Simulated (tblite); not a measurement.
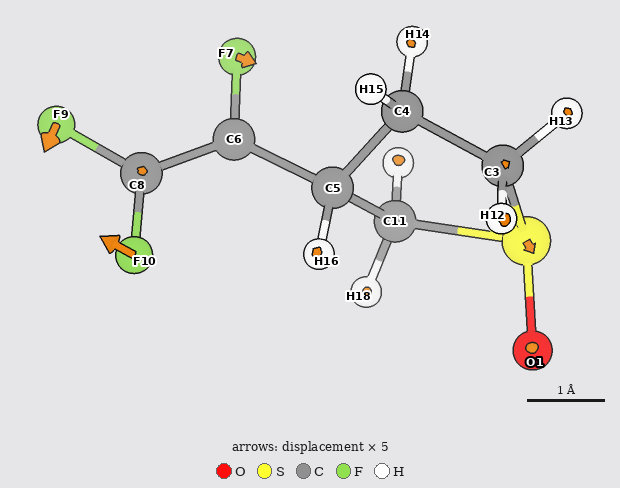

This is a relaxation of C$_{6}$H$_{7}$F$_{3}$OS. The starting structure is drawn; orange arrows show the displacements, 5 times their true length. The two geometries are superimposed by the best rigid fit.

A ball-and-stick model, seen from a free direction.

These are results of GFN2-xTB geometry optimisation, gas phase in tblite, not measurements. 

> Which element moves most?

Fluorine: up to 0.11 Å, against 0.04 Å for sulfur.

> Describe the change and its energy.

An F atom moves most after the best rigid fit: 0.11 Å. Largest moves by element: F 0.11 Å, S 0.04 Å, H 0.04 Å, O 0.03 Å, C 0.02 Å. Some distances before and after: O–S 1.503 → 1.459 Å, C–S 1.833 → 1.864 Å, C–F 1.354 → 1.328 Å, C–C 1.348 → 1.327 Å. Among the angles between lasting bonds that change: F–C–F 120.1° → 110.8°, C–C–F 120.0° → 126.2°, C–C–F 118.6° → 115.4°. The energy falls by 22.3 kJ/mol in 31 geometry steps. Cost: 0.19 s on 2 threads of Intel(R) Xeon(R) 6975P-C (shared host).
